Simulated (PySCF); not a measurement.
# C3H6FNSi: core binding energies at several levels of theory, part 3 of 4

PySCF 2.14.0. Atoms count from 0. Earlier steps stand in the parts before.

## Step 7: X-ray photoelectron lines: HF, X2C

The job: settings as JSON, then the geometry in Å.

```
{"job": {"kind": "xps", "xc": "HF"}, "charge": 0, "multiplicity": 1}
C      2.116371    -0.926877    -0.379398
N      0.923486    -0.548574    -0.165787
C      0.623531     0.810895    -0.101348
C     -0.655812     1.147301     0.123869
Si    -1.866338    -0.264914     0.324561
F     -3.331097     0.416635     0.575529
H      2.344536    -1.999303    -0.425787
H      2.954839    -0.218680    -0.520996
H      1.438654     1.542022    -0.237256
H     -0.947239     2.200539     0.181708
H     -1.987892    -1.089940    -0.907189
H     -1.573755    -1.097447     1.522123
```

With the program's defaults for keys left out, this is: delta-SCF UKS HF, pcX-2 on the ionised atom, pcseg-1 elsewhere, spin-free X2C.

Output:

```text
ground state, core basis on atom 0 (C), 149 functions
  cycle   1  E = -560.46195889  |g| = 5.96e-01
  cycle   2  E = -560.54833745  |g| = 3.13e-01
  cycle   3  E = -560.56642790  |g| = 6.93e-02
  cycle   4  E = -560.56819041  |g| = 1.49e-02
  cycle   5  E = -560.56830032  |g| = 5.25e-03
  cycle   6  E = -560.56832140  |g| = 2.23e-03
  cycle   7  E = -560.56832631  |g| = 1.05e-03
  cycle   8  E = -560.56832703  |g| = 3.18e-04
  E(ground) = -560.56832703 Eh
hole in C 1s of atom 0
  cycle   1  E = -549.25564121  |g| = 1.48e+00
  cycle   2  E = -549.49775539  |g| = 9.74e-01
  cycle   3  E = -549.82107467  |g| = 1.64e-01
  cycle   4  E = -549.83638622  |g| = 5.08e-02
  cycle   5  E = -549.83892061  |g| = 2.78e-02
  cycle   6  E = -549.84114124  |g| = 1.97e-02
  cycle   7  E = -549.84252093  |g| = 1.79e-02
  cycle   8  E = -549.84389682  |g| = 1.69e-02
  cycle   9  E = -549.84743714  |g| = 1.42e-02
  cycle  10  E = -549.85010255  |g| = 8.84e-03
  cycle  11  E = -549.85053740  |g| = 6.81e-03
  cycle  12  E = -549.85096821  |g| = 3.00e-03
  cycle  13  E = -549.85097803  |g| = 1.88e-03
  cycle  14  E = -549.85099465  |g| = 1.01e-03
  cycle  15  E = -549.85099760  |g| = 5.29e-04
  cycle  16  E = -549.85099789  |g| = 4.08e-04
  E(ion) = -549.85099789 Eh   <S^2> = 1.3364   hole on atom = 1.000   binding energy = 291.633 eV
ground state, core basis on atom 1 (N), 149 functions
  cycle   1  E = -560.57997288  |g| = 3.12e-02
  cycle   2  E = -560.58005445  |g| = 8.99e-03
  cycle   3  E = -560.58006713  |g| = 5.16e-03
  cycle   4  E = -560.58007272  |g| = 3.83e-04
  E(ground) = -560.58007272 Eh
hole in N 1s of atom 1
  cycle   1  E = -544.97908563  |g| = 1.84e+00
  cycle   2  E = -545.32937075  |g| = 1.13e+00
  cycle   3  E = -545.67994687  |g| = 1.44e-01
  cycle   4  E = -545.68866897  |g| = 3.94e-02
  cycle   5  E = -545.68986884  |g| = 2.14e-02
  cycle   6  E = -545.69095568  |g| = 1.45e-02
  cycle   7  E = -545.69166548  |g| = 1.12e-02
  cycle   8  E = -545.69231928  |g| = 9.05e-03
  cycle   9  E = -545.69295553  |g| = 6.95e-03
  cycle  10  E = -545.69334906  |g| = 6.34e-03
  cycle  11  E = -545.69357829  |g| = 6.05e-03
  cycle  12  E = -545.69396511  |g| = 5.72e-03
  cycle  13  E = -545.69493777  |g| = 3.50e-03
  cycle  14  E = -545.69486438  |g| = 2.79e-03
  cycle  15  E = -545.69497513  |g| = 1.16e-03
  cycle  16  E = -545.69497983  |g| = 3.86e-04
  E(ion) = -545.69497983 Eh   <S^2> = 1.0908   hole on atom = 1.000   binding energy = 405.044 eV
ground state, core basis on atom 2 (C), 149 functions
  cycle   1  E = -560.57022089  |g| = 3.20e-02
  cycle   2  E = -560.57035946  |g| = 9.88e-03
  cycle   3  E = -560.57038051  |g| = 4.49e-03
  cycle   4  E = -560.57038505  |g| = 8.03e-04
  cycle   5  E = -560.57038541  |g| = 4.77e-04
  E(ground) = -560.57038541 Eh
hole in C 1s of atom 2
  cycle   1  E = -549.28038859  |g| = 1.50e+00
  cycle   2  E = -549.56022853  |g| = 9.30e-01
  cycle   3  E = -549.84678077  |g| = 1.41e-01
  cycle   4  E = -549.85681762  |g| = 4.13e-02
  cycle   5  E = -549.85835286  |g| = 2.43e-02
  cycle   6  E = -549.85979116  |g| = 1.88e-02
  cycle   7  E = -549.86112955  |g| = 1.55e-02
  cycle   8  E = -549.86259500  |g| = 1.34e-02
  cycle   9  E = -549.86413208  |g| = 9.81e-03
  cycle  10  E = -549.86519981  |g| = 7.08e-03
  cycle  11  E = -549.86538960  |g| = 6.25e-03
  cycle  12  E = -549.86564339  |g| = 5.38e-03
  cycle  13  E = -549.86594328  |g| = 4.35e-03
  cycle  14  E = -549.86620633  |g| = 2.15e-03
  cycle  15  E = -549.86621077  |g| = 8.37e-04
  cycle  16  E = -549.86621230  |g| = 3.48e-04
  E(ion) = -549.86621230 Eh   <S^2> = 1.1669   hole on atom = 1.000   binding energy = 291.275 eV
ground state, core basis on atom 3 (C), 149 functions
  cycle   1  E = -560.56980686  |g| = 2.82e-02
  cycle   2  E = -560.56989842  |g| = 7.44e-03
  cycle   3  E = -560.56990915  |g| = 3.97e-03
  cycle   4  E = -560.56991289  |g| = 4.51e-04
  E(ground) = -560.56991289 Eh
hole in C 1s of atom 3
  cycle   1  E = -549.33524273  |g| = 1.50e+00
  cycle   2  E = -549.63013225  |g| = 9.17e-01
  cycle   3  E = -549.91645032  |g| = 1.27e-01
  cycle   4  E = -549.92493800  |g| = 3.55e-02
  cycle   5  E = -549.92619039  |g| = 2.17e-02
  cycle   6  E = -549.92724785  |g| = 1.43e-02
  cycle   7  E = -549.92790521  |g| = 1.05e-02
  cycle   8  E = -549.92850726  |g| = 8.03e-03
  cycle   9  E = -549.92904506  |g| = 4.81e-03
  cycle  10  E = -549.92923022  |g| = 3.53e-03
  cycle  11  E = -549.92930977  |g| = 2.71e-03
  cycle  12  E = -549.92937121  |g| = 1.97e-03
  cycle  13  E = -549.92940915  |g| = 1.22e-03
  cycle  14  E = -549.92942278  |g| = 5.29e-04
  cycle  15  E = -549.92942432  |g| = 2.52e-04
  E(ion) = -549.92942432 Eh   <S^2> = 0.9394   hole on atom = 1.000   binding energy = 289.542 eV
ground state, core basis on atom 4 (Si), 160 functions
  cycle   1  E = -560.64391458  |g| = 7.79e-02
  cycle   2  E = -560.64428388  |g| = 1.02e-02
  cycle   3  E = -560.64430508  |g| = 3.64e-03
  cycle   4  E = -560.64430863  |g| = 1.05e-03
  cycle   5  E = -560.64430907  |g| = 3.29e-04
  E(ground) = -560.64430907 Eh
hole in Si 1s of atom 4
  cycle   1  E = -491.67511400  |g| = 4.32e+00
  cycle   2  E = -492.61224120  |g| = 1.00e+00
  cycle   3  E = -492.70902860  |g| = 1.22e-01
  cycle   4  E = -492.71325757  |g| = 5.46e-02
  cycle   5  E = -492.71433391  |g| = 8.91e-03
  cycle   6  E = -492.71443526  |g| = 4.06e-03
  cycle   7  E = -492.71446614  |g| = 1.89e-03
  cycle   8  E = -492.71447362  |g| = 8.83e-04
  cycle   9  E = -492.71447542  |g| = 6.02e-04
  cycle  10  E = -492.71447674  |g| = 5.10e-04
  cycle  11  E = -492.71447791  |g| = 4.89e-04
  E(ion) = -492.71447791 Eh   <S^2> = 0.7543   hole on atom = 1.000   binding energy = 1848.465 eV
hole in Si 2p of atom 4
  cycle   1  E = -556.39117744  |g| = 1.20e+00
  cycle   2  E = -556.66903018  |g| = 4.01e-01
  cycle   3  E = -556.70077376  |g| = 6.14e-02
  cycle   4  E = -556.70231768  |g| = 2.84e-02
  cycle   5  E = -556.70275245  |g| = 8.09e-03
  cycle   6  E = -556.70286285  |g| = 3.90e-03
  cycle   7  E = -556.70289120  |g| = 1.66e-03
  cycle   8  E = -556.70289569  |g| = 7.63e-04
  cycle   9  E = -556.70289674  |g| = 4.60e-04
  E(ion) = -556.70289674 Eh   <S^2> = 0.7561   hole on atom = 1.002   binding energy = 107.251 eV
  2p3/2 = 107.026 eV   2p1/2 = 107.621 eV
ground state, core basis on atom 5 (F), 149 functions
  cycle   1  E = -560.62276020  |g| = 3.87e-02
  cycle   2  E = -560.62286082  |g| = 8.64e-03
  cycle   3  E = -560.62287003  |g| = 4.42e-03
  cycle   4  E = -560.62287276  |g| = 5.22e-04
  cycle   5  E = -560.62287290  |g| = 1.65e-04
  E(ground) = -560.62287290 Eh
hole in F 1s of atom 5
  cycle   1  E = -534.34274825  |g| = 2.56e+00
  cycle   2  E = -535.02134781  |g| = 1.15e+00
  cycle   3  E = -535.23366512  |g| = 7.65e-02
  cycle   4  E = -535.23526786  |g| = 1.77e-02
  cycle   5  E = -535.23551519  |g| = 8.73e-03
  cycle   6  E = -535.23557081  |g| = 3.39e-03
  cycle   7  E = -535.23558110  |g| = 8.01e-04
  cycle   8  E = -535.23558185  |g| = 3.28e-04
  E(ion) = -535.23558185 Eh   <S^2> = 0.7606   hole on atom = 1.000   binding energy = 690.823 eV
```

Wall time 36 s (1 thread of Arm Neoverse V1, shared host); peak memory 0.69 GiB.

Binding energies by hole, beside the orbital energy of the ground state; the difference holds orbital relaxation and, for a density functional, its self-interaction error:

```csv
hole,stands for,environment,ΔSCF (eV; 2p as the shell's mean),−ε (eV),⟨S²⟩
C1s on C0,C0,C=N carbon,291.63 (doubtful),307.8,1.336
N1s on N1,N1,imine nitrogen,405.04 (doubtful),424.5,1.091
C1s on C2,C2,alkene CH,291.28 (doubtful),307.2,1.167
C1s on C3,C3,alkene CH,289.54 (doubtful),305.7,0.939
Si1s on Si4,Si4,"silicon bonded to C, F, 2 H",1848.46,1876.7,0.754
Si2p on Si4,Si4,"silicon bonded to C, F, 2 H",107.22,115.7,0.756
F1s on F5,F5,fluorine bonded to Si,690.82,715.1,0.761
```

Doubtful: the ion did not converge, its hole moved, or its ⟨S²⟩ is well above 0.75.

With the spin-orbit splitting: Si4 2p3/2 107.03, 2p1/2 107.62 eV. The table gives each 2p level as the mean over the whole 2p shell (two parts 2p3/2, one part 2p1/2), which differs a little from the single hole in the log.

## Step 8: Core-electron binding energies: SCAN, X2C

Same as in step 7 but for these lines:

```diff
@@ -1,2 +1,2 @@
-{"job": {"kind": "xps", "xc": "HF"}, "charge": 0, "multiplicity": 1}
+{"job": {"kind": "xps", "basis": "pcX-1"}, "charge": 0, "multiplicity": 1}
 C      2.116371    -0.926877    -0.379398
```

With the program's defaults for keys left out, this is: delta-SCF UKS SCAN, pcX-1 on the ionised atom, pcseg-1 elsewhere, spin-free X2C.

Output:

```text
ground state, core basis on atom 0 (C), 128 functions
  cycle   1  E = -562.47813893  |g| = 6.08e-01
  cycle   2  E = -562.29563091  |g| = 1.11e+00
  cycle   3  E = -562.54576734  |g| = 1.81e-01
  cycle   4  E = -562.55397615  |g| = 7.23e-02
  cycle   5  E = -562.55507114  |g| = 2.92e-02
  cycle   6  E = -562.55526696  |g| = 4.06e-03
  cycle   7  E = -562.55527141  |g| = 1.04e-03
  cycle   8  E = -562.55527232  |g| = 5.77e-04
  cycle   9  E = -562.55527083  |g| = 1.74e-04
  E(ground) = -562.59150566 Eh
hole in C 1s of atom 0
  cycle   1  E = -551.24788602  |g| = 1.50e+00
  cycle   2  E = -549.62816805  |g| = 2.12e+00
  cycle   3  E = -551.56050507  |g| = 6.95e-01
  cycle   4  E = -551.71273288  |g| = 4.83e-01
  cycle   5  E = -551.82024831  |g| = 1.54e-01
  cycle   6  E = -551.83027347  |g| = 8.46e-02
  cycle   7  E = -551.83355097  |g| = 1.96e-02
  cycle   8  E = -551.83381617  |g| = 6.58e-03
  cycle   9  E = -551.83387590  |g| = 6.46e-03
  cycle  10  E = -551.83392960  |g| = 2.85e-03
  cycle  11  E = -551.83395981  |g| = 1.54e-03
  cycle  12  E = -551.83396489  |g| = 8.27e-04
  cycle  13  E = -551.83396520  |g| = 4.63e-04
  E(ion) = -551.86883973 Eh   <S^2> = 0.8291   hole on atom = 1.000   binding energy = 291.779 eV
ground state, core basis on atom 1 (N), 128 functions
  cycle   1  E = -562.55637941  |g| = 6.62e-02
  cycle   2  E = -562.55186218  |g| = 1.50e-01
  cycle   3  E = -562.55727842  |g| = 1.20e-02
  cycle   4  E = -562.55730973  |g| = 6.75e-03
  cycle   5  E = -562.55731910  |g| = 3.13e-03
  cycle   6  E = -562.55732389  |g| = 5.92e-04
  cycle   7  E = -562.55732240  |g| = 2.23e-04
  E(ground) = -562.59210256 Eh
hole in N 1s of atom 1
  cycle   1  E = -546.94564730  |g| = 1.86e+00
  cycle   2  E = -544.28737405  |g| = 2.60e+00
  cycle   3  E = -547.03633492  |g| = 1.06e+00
  cycle   4  E = -547.55987176  |g| = 4.59e-01
  cycle   5  E = -547.61154950  |g| = 2.69e-01
  cycle   6  E = -547.64096561  |g| = 1.42e-01
  cycle   7  E = -547.65181899  |g| = 4.29e-02
  cycle   8  E = -547.65278476  |g| = 1.63e-02
  cycle   9  E = -547.65298625  |g| = 5.63e-03
  cycle  10  E = -547.65305707  |g| = 4.49e-03
  cycle  11  E = -547.65311894  |g| = 4.09e-03
  cycle  12  E = -547.65320389  |g| = 3.52e-03
  cycle  13  E = -547.65331936  |g| = 3.12e-03
  cycle  14  E = -547.65333674  |g| = 1.20e-03
  cycle  15  E = -547.65334168  |g| = 8.02e-04
  cycle  16  E = -547.65334257  |g| = 5.56e-04
  cycle  17  E = -547.65334162  |g| = 3.01e-04
  E(ion) = -547.68682812 Eh   <S^2> = 0.8653   hole on atom = 1.000   binding energy = 405.593 eV
ground state, core basis on atom 2 (C), 128 functions
  cycle   1  E = -562.55661090  |g| = 4.57e-02
  cycle   2  E = -562.55529742  |g| = 8.59e-02
  cycle   3  E = -562.55697591  |g| = 1.45e-02
  cycle   4  E = -562.55702310  |g| = 6.99e-03
  cycle   5  E = -562.55703847  |g| = 7.78e-04
  cycle   6  E = -562.55704170  |g| = 2.53e-04
  E(ground) = -562.59286391 Eh
hole in C 1s of atom 2
  cycle   1  E = -551.26291530  |g| = 1.51e+00
  cycle   2  E = -549.42404954  |g| = 2.30e+00
  cycle   3  E = -551.63158419  |g| = 6.24e-01
  cycle   4  E = -551.69156736  |g| = 5.36e-01
  cycle   5  E = -551.82685082  |g| = 1.59e-01
  cycle   6  E = -551.83941796  |g| = 4.96e-02
  cycle   7  E = -551.84054876  |g| = 1.60e-02
  cycle   8  E = -551.84073354  |g| = 6.02e-03
  cycle   9  E = -551.84079540  |g| = 5.57e-03
  cycle  10  E = -551.84083835  |g| = 3.82e-03
  cycle  11  E = -551.84087792  |g| = 2.15e-03
  cycle  12  E = -551.84090681  |g| = 1.29e-03
  cycle  13  E = -551.84091243  |g| = 7.08e-04
  cycle  14  E = -551.84091421  |g| = 1.91e-04
  E(ion) = -551.87549420 Eh   <S^2> = 0.8168   hole on atom = 1.000   binding energy = 291.634 eV
ground state, core basis on atom 3 (C), 128 functions
  cycle   1  E = -562.55515396  |g| = 5.85e-02
  cycle   2  E = -562.55153038  |g| = 1.28e-01
  cycle   3  E = -562.55593957  |g| = 1.14e-02
  cycle   4  E = -562.55596773  |g| = 7.74e-03
  cycle   5  E = -562.55598326  |g| = 2.86e-03
  cycle   6  E = -562.55598471  |g| = 8.31e-04
  cycle   7  E = -562.55598663  |g| = 1.64e-04
  E(ground) = -562.59227884 Eh
hole in C 1s of atom 3
  cycle   1  E = -551.30580845  |g| = 1.51e+00
  cycle   2  E = -550.24378548  |g| = 1.99e+00
  cycle   3  E = -551.74404616  |g| = 5.39e-01
  cycle   4  E = -551.84126499  |g| = 3.10e-01
  cycle   5  E = -551.89440243  |g| = 7.93e-02
  cycle   6  E = -551.89656381  |g| = 3.77e-02
  cycle   7  E = -551.89724189  |g| = 9.95e-03
  cycle   8  E = -551.89729840  |g| = 6.79e-03
  cycle   9  E = -551.89733302  |g| = 3.10e-03
  cycle  10  E = -551.89735093  |g| = 1.59e-03
  cycle  11  E = -551.89735549  |g| = 1.11e-03
  cycle  12  E = -551.89735680  |g| = 3.87e-04
  E(ion) = -551.93312052 Eh   <S^2> = 0.7975   hole on atom = 1.000   binding energy = 290.050 eV
ground state, core basis on atom 4 (Si), 140 functions
  cycle   1  E = -562.65435882  |g| = 1.87e-01
  cycle   2  E = -562.65247908  |g| = 9.63e-02
  cycle   3  E = -562.64922085  |g| = 1.38e-01
  cycle   4  E = -562.65490408  |g| = 1.79e-02
  cycle   5  E = -562.65496022  |g| = 8.03e-03
  cycle   6  E = -562.65497260  |g| = 1.58e-03
  cycle   7  E = -562.65497327  |g| = 4.76e-04
  E(ground) = -562.64976401 Eh
hole in Si 1s of atom 4
  cycle   1  E = -493.69924408  |g| = 4.35e+00
  cycle   2  E = -492.82947616  |g| = 2.41e+00
  cycle   3  E = -490.78024515  |g| = 2.04e+00
  cycle   4  E = -494.44043055  |g| = 8.13e-01
  cycle   5  E = -494.70272196  |g| = 3.29e-01
  cycle   6  E = -494.74174587  |g| = 1.28e-01
  cycle   7  E = -494.74728834  |g| = 4.68e-02
  cycle   8  E = -494.74811597  |g| = 2.46e-02
  cycle   9  E = -494.74847002  |g| = 5.24e-03
  cycle  10  E = -494.74847834  |g| = 3.29e-03
  cycle  11  E = -494.74848319  |g| = 5.40e-04
  cycle  12  E = -494.74848371  |g| = 2.41e-04
  E(ion) = -494.75259521 Eh   <S^2> = 0.7522   hole on atom = 1.000   binding energy = 1847.576 eV
hole in Si 2p of atom 4
  cycle   1  E = -558.35735490  |g| = 1.23e+00
  cycle   2  E = -557.74187274  |g| = 1.37e+00
  cycle   3  E = -558.41686057  |g| = 6.10e-01
  cycle   4  E = -558.63399997  |g| = 2.66e-01
  cycle   5  E = -558.66734526  |g| = 1.02e-01
  cycle   6  E = -558.67197331  |g| = 4.91e-02
  cycle   7  E = -558.67315434  |g| = 1.81e-02
  cycle   8  E = -558.67330872  |g| = 4.46e-03
  cycle   9  E = -558.67331665  |g| = 1.86e-03
  cycle  10  E = -558.67331857  |g| = 6.23e-04
  cycle  11  E = -558.67331741  |g| = 2.12e-04
  E(ion) = -558.68034123 Eh   <S^2> = 0.7512   hole on atom = 1.003   binding energy = 108.013 eV
  2p3/2 = 107.729 eV   2p1/2 = 108.357 eV
ground state, core basis on atom 5 (F), 128 functions
  cycle   1  E = -562.55252955  |g| = 4.80e-02
  cycle   2  E = -562.55255553  |g| = 3.20e-02
  cycle   3  E = -562.55269527  |g| = 2.44e-02
  cycle   4  E = -562.55286037  |g| = 7.11e-03
  cycle   5  E = -562.55287518  |g| = 1.79e-03
  cycle   6  E = -562.55287453  |g| = 4.63e-04
  E(ground) = -562.59209013 Eh
hole in F 1s of atom 5
  cycle   1  E = -536.24442187  |g| = 2.57e+00
  cycle   2  E = -535.97307551  |g| = 2.15e+00
  cycle   3  E = -536.92046933  |g| = 5.82e-01
  cycle   4  E = -536.89926080  |g| = 6.07e-01
  cycle   5  E = -537.11809496  |g| = 6.94e-02
  cycle   6  E = -537.11983469  |g| = 3.78e-02
  cycle   7  E = -537.12063982  |g| = 6.74e-03
  cycle   8  E = -537.12064765  |g| = 6.06e-03
  cycle   9  E = -537.12066564  |g| = 1.58e-03
  cycle  10  E = -537.12066705  |g| = 4.35e-04
  E(ion) = -537.16560782 Eh   <S^2> = 0.7560   hole on atom = 1.000   binding energy = 691.890 eV
```

It took 38 s on 1 thread of Arm Neoverse V1, shared host; peak memory 0.61 GiB.

The holes in one table. −ε is the ground-state orbital energy:

```
       hole  stands for                  environment  ΔSCF (eV; 2p as the shell's mean)  −ε (eV)   ⟨S²⟩
  C1s on C0          C0                   C=N carbon                             291.78    275.3  0.829
  N1s on N1          N1               imine nitrogen                  405.59 (doubtful)    386.6  0.865
  C1s on C2          C2                    alkene CH                             291.63    275.0  0.817
  C1s on C3          C3                    alkene CH                             290.05    273.8  0.797
Si1s on Si4         Si4  silicon bonded to C, F, 2 H                            1847.58   1794.2  0.752
Si2p on Si4         Si4  silicon bonded to C, F, 2 H                             107.94     96.9  0.751
  F1s on F5          F5        fluorine bonded to Si                             691.89    665.3  0.756
```

Doubtful: the ion did not converge, its hole moved, or its ⟨S²⟩ is well above 0.75.

With the spin-orbit splitting: Si4 2p3/2 107.73, 2p1/2 108.36 eV. The table gives each 2p level as the mean over the whole 2p shell (two parts 2p3/2, one part 2p1/2), which differs a little from the single hole in the log.

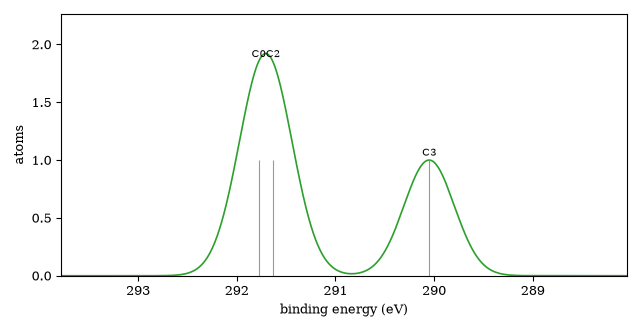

The C1s photoelectron lines, weighted by the number of atoms. Lines are broadened to a width of 0.60 eV (Gaussian).

[end of part 3 of 4]
